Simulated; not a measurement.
# SiSe2 (1T monolayer): band gap by G0W0 on PBE, part 2 of 2

Wanted: the fundamental gap of SiSe2 (1T monolayer) with a many-body correction, and what it costs.

PBE, then G0W0 on it, plane waves, PAW. Known limits of the many-body steps: not at the basis limit; coarse mesh for a sheet; no spin-orbit coupling.

So far. Step 3 (The PBE band structure): The gap is indirect, with the least direct gap 0.61 eV higher.

## (4) G0W0 on the 6×6×1 mesh

Now the one-shot GW correction: screening in the RPA, then the self-energy of the levels asked for. This step takes PAW set soft_1 files.

This step: G0W0 on PBE, plane waves, PAW; PAW set soft_1.

The input, input.yaml:

```yaml
crystal:
  lattice:
    - [3.5082383166, 0.0, 0.0]
    - [-1.7541191583, 3.0382235047, 0.0]
    - [0.0, 0.0, 28.9]
  atoms:
    - { symbol: Si, position: [0.0, 0.0, 0.5] }
    - { symbol: Se, position: [0.3333333333, 0.6666666667, 0.5496987747] }
    - { symbol: Se, position: [0.6666666667, 0.3333333333, 0.4503012253] }
  periodic: [true, true, false]
kpoints:
  mp_grid: { grid: [6, 6, 1] }
hamiltonian:
  xc: pbe
  pseudopotentials: { kind: paw, paw: { folder: soft_1 } }
scf:
  occupations: { method: fixed }
  convergence: { dr2_threshold: 1.0e-10 }
gw:
  n_empty_bands: 597
  ecut_chi: 90.0
  qp_bands: [v2, c2]
  qp_kpoints: band_edges
  screening: { model: contour_deformation }
```

Run with:

```console
dft run input.yaml --threads 4 --pin off --max-ram 17510MiB --backend cpu --events-out ev --progress --plain --runs-dir out
```

Numbers of over 12 decimals in the logs are rounded to 6 here.

What it wrote:

```text
[...]
Crystal: 3 atoms, lattice volume = 308.040 Å³
Basis set: ecut = 420 eV, 5971 PW (Γ)
Bands: 22, of which v1, the nominal top of the filled ones, is band 18 counted from 1 (17 counted from 0)
Symmetry: 12 space group operations
[...]
k-points: 7 of 36
[...]
SCF iter  10: F=-11574.962369 eV  HF=-11574.962369 eV  |F-HF|=1.64e-11  |Δ(HF+E_count)|=   1.13e-9  Δρ=7.67e-8  dr2=6.94e-11  ethr=1.00e-12  ⟨swp⟩=14.9  Hψ=1102  notcnv=0
SCF 1 converged in 10 iterations: F = -11574.962369 eV  dr2 = 6.94e-11
[...]
G₀W₀ screening: q 1/7
[... further progress lines ...]
SCF converged after 10 iterations
Free energy (F): -11574.962369 eV
[...]
Internal energy: -11574.962369 eV  (E = F + TS)
E sigma→0 (E₀):  -11574.962369 eV
Fermi energy:    -5.658350 eV
[...]
--- Band table (eV; the first three rows and the last of 7) ---
  k-point 0: bands = [... 14 lower, -6.1649, -6.1649, -5.9700, -5.9700, -3.4214, -2.1630, -1.3238, -1.3238]
  k-point 1: bands = [... 14 lower, -7.2893, -7.2475, -6.9131, -5.6583, -2.9504, -1.5428 (-1.5428°), -0.6946, -0.3417]
  k-point 2: bands = [... 14 lower, -8.6443, -8.2059, -6.6957, -6.0335, -4.4746, -1.1786, -0.7063, 0.1492]
  k-point 6: bands = [... 14 lower, -10.3674, -9.9419, -6.8620, -6.8620, -3.6133, -0.1435, -0.1435, 0.8923]
  ° read free of the cell's end (the report's vacuum.weakly_bound_levels)
--- G₀W₀: contour deformation, 8 samples at zero and on the imaginary axis and 2 off it, 36 q-points, 597 empty bands' worth ---
  eigenvalues of the whole cell's RPA ε∞ on this k-mesh (on a slab, of 1 + 4πα/V) = 1.1686, 3.3581, 3.3581; static W/v taken at q = 0 is 0.504672
  bands read: the sum over 615 bands ends inside a degenerate multiplet in 1 slot, whose members it reads at an even weight; the widest, k=0: bands 615 to 616 (counted from 1) at 1/2 each
  gw.qp_kpoints: band_edges: 5 of 7 stored k-points solved, in 1 pass; an edge of the gap read off the rows below is read off those points alone
    valence top: of the k-points left out ik 4 came nearest to being solved in a further pass, in band 18 (counted from 1, as in the quasiparticle table): it holds the edge there only if its correction is more favourable than any solved in that band by at least 0.666 eV; those differ by 0.112 eV
    conduction bottom: of the k-points left out ik 5 came nearest to being solved in a further pass, in band 19 (counted from 1, as in the quasiparticle table): it holds the edge there only if its correction is more favourable than any solved in that band by at least 1.407 eV; those differ by 0.149 eV
    ik  band        ε_KS         Σx   Σc(E_QP)       V_xc       Z   E_QP_lin       E_QP  E_QP is
     0    17     -5.9700   -17.2885     1.3388   -15.3594  0.7345    -6.5725    -6.5603  root
     0    18     -5.9700   -17.2885     1.3388   -15.3594  0.7345    -6.5725    -6.5603  root
     0    19     -3.4214   -10.2049    -3.4350   -14.2243  0.7598    -2.8297    -2.8370  root
     0    20     -2.1630    -8.8311    -4.0359   -13.4601  0.7595    -1.5597    -1.5699  root
     1    17     -6.9131   -16.5407     2.0685   -13.6998  0.7221    -7.7139    -7.6856  root
     1    18     -5.6583   -17.5543     1.3219   -15.6314  0.7388    -6.2703    -6.2593  root
     1    19     -2.9504   -10.2402    -3.6375   -14.4214  0.7392    -2.3981    -2.4067  root
     1    20     -1.5428    -7.6150    -3.7094   -11.8420  0.7674    -1.0198    -1.0251  root
     2    17     -6.6957   -16.9043     1.9402   -14.2264  0.7197    -7.4528    -7.4333  root
     2    18     -6.0335   -17.3592     1.4725   -15.2662  0.7328    -6.6679    -6.6539  root
     2    19     -4.4746    -9.5894    -3.2165   -13.2766  0.7502    -3.9983    -4.0040  root
     2    20     -1.1786    -7.4013    -3.9858   -11.8823  0.7600    -0.6773    -0.6833  root
     3    17     -6.8098   -16.7358     1.9169   -14.1006  0.7144    -7.5448    -7.5281  root
     3    18     -6.2546   -17.2961     1.5648   -15.1002  0.7321    -6.9036    -6.8857  root
     3    19     -5.1681    -9.5436    -2.9830   -12.9615  0.7532    -4.7288    -4.7332  root
     3    20     -1.4292    -7.6928    -4.0317   -12.2168  0.7697    -0.9278    -0.9369  root
     6    17     -6.8620   -16.9054     1.9197   -14.2834  0.7148    -7.5793    -7.5642  root
     6    18     -6.8620   -16.9054     1.9197   -14.2834  0.7148    -7.5793    -7.5642  root
     6    19     -3.6133    -9.7433    -3.3818   -13.6281  0.7411    -3.1024    -3.1104  root
     6    20     -0.1435    -7.4819    -4.1991   -12.1899  0.7434     0.3747     0.3653  root
```

Wall time 4.6 min (4 threads of Arm Neoverse V1, shared host); peak memory 3.7 GiB.

Numbers from this step:

```yaml
bands_summed: 615
plane_waves_in_the_screening_matrix: 615
q_points_in_the_mesh: 36
g0w0_gap_on_the_mesh: 1.526 eV
k_of_the_valence_top: 0, 0.1667, 0
k_of_the_conduction_bottom: 0, -0.5, 0
starting_gap_on_the_mesh: 0.4903 eV
z_at_the_valence_top: 0.7388
z_at_the_conduction_bottom: 0.7532
least_direct_g0w0_gap_on_the_computed_points: 2.153 eV
```

The gap on the mesh goes from 0.49 eV to 1.53 eV, a correction of +1.04 eV. Between the two edge states, bare exchange in place of the xc potential would open the gap by 5.34 eV, and correlation takes back 4.30 eV.

Limits: finite bands, cutoff and mesh; coarse mesh for a sheet; no spin-orbit coupling. v1 is the top filled band, c1 the lowest empty one. The levels before and after the correction (eV, zero at the valence-band top of each column):

```tsv
	conduction bottom	valence top
Kohn-Sham	0.49	0.00
G0W0	1.53	0.00
```

```tsv
	level	occupation	energy (eV)
Kohn-Sham	(0 0.167 0) v2	2	-1.255
Kohn-Sham	(0 0.167 0) v1	2	0.000
Kohn-Sham	(0 0.167 0) c1	0	2.708
Kohn-Sham	(0 0.167 0) c2	0	4.116
Kohn-Sham	(0 -0.5 0) v2	2	-1.151
Kohn-Sham	(0 -0.5 0) v1	2	-0.596
Kohn-Sham	(0 -0.5 0) c1	0	0.490
Kohn-Sham	(0 -0.5 0) c2	0	4.229
G0W0	(0 0.167 0) v2	2	-1.426
G0W0	(0 0.167 0) v1	2	0.000
G0W0	(0 0.167 0) c1	0	3.853
G0W0	(0 0.167 0) c2	0	5.234
G0W0	(0 -0.5 0) v2	2	-1.269
G0W0	(0 -0.5 0) v1	2	-0.626
G0W0	(0 -0.5 0) c1	0	1.526
G0W0	(0 -0.5 0) c2	0	5.322
```

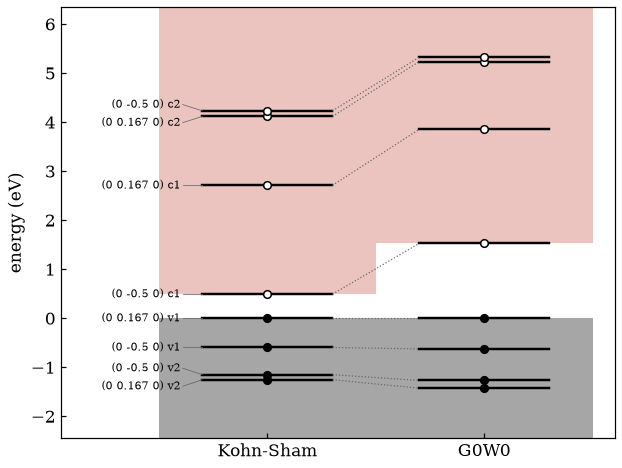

Levels before and after the correction. Shaded: valence and conduction bands. Filled marks are occupied levels, open marks empty ones.

The parts of the quasiparticle energy at the two band edges (eV; QP = start + Σx + Σc − Vxc):

```tsv
run	edge	start	Σx	Σc	Vxc	Z	QP
G0W0	valence top	-5.66	-17.55	1.32	-15.63	0.74	-6.26
G0W0	conduction bottom	-5.17	-9.54	-2.98	-12.96	0.75	-4.73
```

The mesh misses an edge: the PBE gap is 0.49 eV on it and 0.48 eV over path and its own mesh together. Taking the shift of +1.04 eV as rigid gives 1.51 eV for the zone.

## (5) What spin-orbit coupling does to the gap

The many-body steps leave out spin-orbit coupling, so its effect is taken from a two-component run, with twice the bands.

This step: DFT, PBE with spin-orbit coupling, plane waves, PAW; PAW set soft_1.

The input, input.yaml:

```yaml
crystal:
  lattice:
    - [3.5082383166, 0.0, 0.0]
    - [-1.7541191583, 3.0382235047, 0.0]
    - [0.0, 0.0, 28.9]
  atoms:
    - { symbol: Si, position: [0.0, 0.0, 0.5] }
    - { symbol: Se, position: [0.3333333333, 0.6666666667, 0.5496987747] }
    - { symbol: Se, position: [0.6666666667, 0.3333333333, 0.4503012253] }
  periodic: [true, true, false]
kpoints:
  mp_grid: { grid: [9, 9, 1] }
  band_path:
    path:
      - [0, 0, 0]
      - [0.5, 0, 0]
      - [0.3333333333333, 0.3333333333333, 0]
      - [0, 0, 0]
    npoints: 10
hamiltonian:
  xc: pbe
  pseudopotentials: { kind: paw_fr, paw: { folder: soft_1 } }
scf:
  occupations: { method: fermi_dirac, width: 0.02 }
  n_extra_bands: 10
magnetization:
  noncollinear: true
  spin_orbit: true
output:
  eigenvalues: true
  forces: true
  stress: true
```

What it wrote:

```text
[...]
non-collinear run that drives no moment, with spin-orbit: no starting moment large enough to seed its density (crystal.atoms[].spin), no starting occupations that ask for one, no magnetisation constraint and no magnetic field, so the semilocal B_xc is pinned to zero
Crystal: 3 atoms, lattice volume = 308.040 Å³
Basis set: ecut = 420 eV, 5971 PW (Γ), exchange–correlation on 48×48×400 points (8 copies of the dense FFT grid, shifted against one another)
Bands: 46, of which v1, the nominal top of the filled ones, is band 36 counted from 1 (35 counted from 0)
Symmetry: 12 space group operations + 12 with time reversal
[...]
k-points: 12 of 81
Projection manifold: j_resolved (fully-relativistic pseudo-atomic orbitals)
[...]
SCF iter   8: F=-11575.315581 eV  HF=-11575.315581 eV  |F-HF|=1.06e-9  |Δ(HF+E_count)|=   2.45e-7  Δρ=1.15e-6  dr2=3.21e-9  dr2_m=0.00e0 (ungated)  ethr=2.40e-10  |M|=0.00e0 ∫|m|=0.00e0 μB  |m|>n=0.0e0 m-floor=0.0e0 τ_xc=0.0e0  ⟨swp⟩=6.0  Hψ=1174  notcnv=0
SCF 1 converged in 8 iterations: F = -11575.315581 eV  dr2 = 3.21e-9
[...]
SCF converged after 8 iterations
Magnetization: |M| = 0.0000 μB,  M = (+0.0000, +0.0000, +0.0000) μB
Absolute magnetization: 0.0000 μB (∫|m|)
  site 0: m = (+0.0000, +0.0000, +0.0000) μB, |m| = 0.0000 μB  (R = 1.02 Å)
  site 1: m = (+0.0000, +0.0000, +0.0000) μB, |m| = 0.0000 μB  (R = 1.02 Å)
  site 2: m = (+0.0000, +0.0000, +0.0000) μB, |m| = 0.0000 μB  (R = 1.02 Å)
Free energy (F): -11575.315581 eV
[...]
Internal energy: -11575.315581 eV  (E = F + TS)
E sigma→0 (E₀):  -11575.315581 eV
Entropy (-TS):   -0.000000 eV (-0.000 meV/atom)
Fermi energy:    -5.372046 eV
[...]
--- Forces (eV/Å), atoms counted from 1 ---
  atom   1  Si     0.00000000     0.00000000     0.00000000
  atom   2  Se     0.00000000    -0.00000000     0.00722292
  atom   3  Se     0.00000000     0.00000000    -0.00722292
  max |Σ_I F_I| component: 1.16e-18 eV/Å
--- 2D stress c σ (N/m, compression-positive) ---
        0.036269       0.000000       0.000000
        0.000000       0.036269       0.000000
        0.000000       0.000000       0.000000
  P = ½ c Tr σ = 0.0363 N/m
--- Band table (eV; the first three rows and the last of 12) ---
  k-point 0: bands = [... 32 lower, -6.0579, -6.0579, -5.8387, -5.8387, -3.4218, -3.4218, -2.1692, -2.1692, ... 6 higher]
  k-point 1: bands = [... 32 lower, -6.5723, -6.5723, -5.6585, -5.6585, -2.7388, -2.7388, -1.7984 (-1.7984°), -1.7984 (-1.7984°), ... 6 higher]
  k-point 2: bands = [... 32 lower, -6.8380, -6.8380, -5.7540, -5.7540, -3.4670, -3.4670, -1.2662, -1.2662, ... 6 higher]
  k-point 11: bands = [... 32 lower, -6.9085, -6.9085, -6.8318, -6.8318, -3.6193, -3.6193, -0.1522, -0.1522, ... 6 higher]
  ° read free of the cell's end (the report's vacuum.weakly_bound_levels)
```

It took 33 s on 4 threads; peak memory 1.2 GiB; 2.1 min of CPU time.

This step gave:

- filled bands: 36
- gap: 0.4841 eV
- valence top at: k = (0.150, 0.000, 0.000)
- conduction bottom at: M
- least direct gap: 1.076 eV
- cell height: 28.9 Å
- thickness between outer atoms: 2.873 Å
- ionisation potential (top face): 5.649 eV
- electron affinity (top face): 5.165 eV

The gap stands +0.01 eV against PBE, no more than the change of mesh can make.

With spin-orbit coupling the PBE gap goes from 0.478 eV to 0.484 eV, a change no larger than that of the mesh.

## (6) What came out

```yaml
pbe_gap: 0.48 eV, indirect
g0w0_gap_on_the_mesh: 1.53 eV, from k = (0.000, 0.167, 0.000) to k = (0.000, -0.500, 0.000)
g0w0_gap_over_the_zone_rigid_shift: 1.51 eV
with_the_spin_orbit_change: 1.51 eV
gw_settings: 6×6×1 mesh, 597 empty bands, screening to 90 eV, PAW set soft_1 files
known_limits: not at the basis limit; coarse mesh for a sheet
```

In words: The correction moves the gap on the mesh from 0.49 eV to 1.53 eV (+1.04 eV): the valence edge shifts by −0.60 eV and the conduction edge by +0.43 eV on the run's own scale; in a sheet such absolute shifts are far from their band limit. Z is 0.74 and 0.75 at the edges, as usual for well-defined quasiparticles. The GW step took 4.6 min, about 104 times the 2.6 s of the PBE step. The run is at finite bands, cutoff and mesh; with a second rung (615 bands and 90 eV gave 1.53 eV, 1115 bands and 135 eV 1.59 eV), a line in one over the bands estimates the limit at 1.68 eV on this mesh. The mesh in the plane is coarse for a sheet; gap and any exciton binding can still move on denser ones.

[Paths, hosts, dates, memory and timing lines, banners, echoed tables and standing remarks are left out of the program output.]

[Logs are printed without paths, hosts, clocks, repeated set-up lines and the standing remarks that a program may print on its own settings, such as how far it seeks lower states.]

[Runs of the session that timed out or met a known fault of the program may be left out.]

[Cells called generated may have been cut or substituted from an entry of the Crystallography Open Database or the Materials Project.]

[Hosts, paths, dates, database ids (printed as entryN), source tags and the programs' standing remarks are cut or masked in the printed files.]
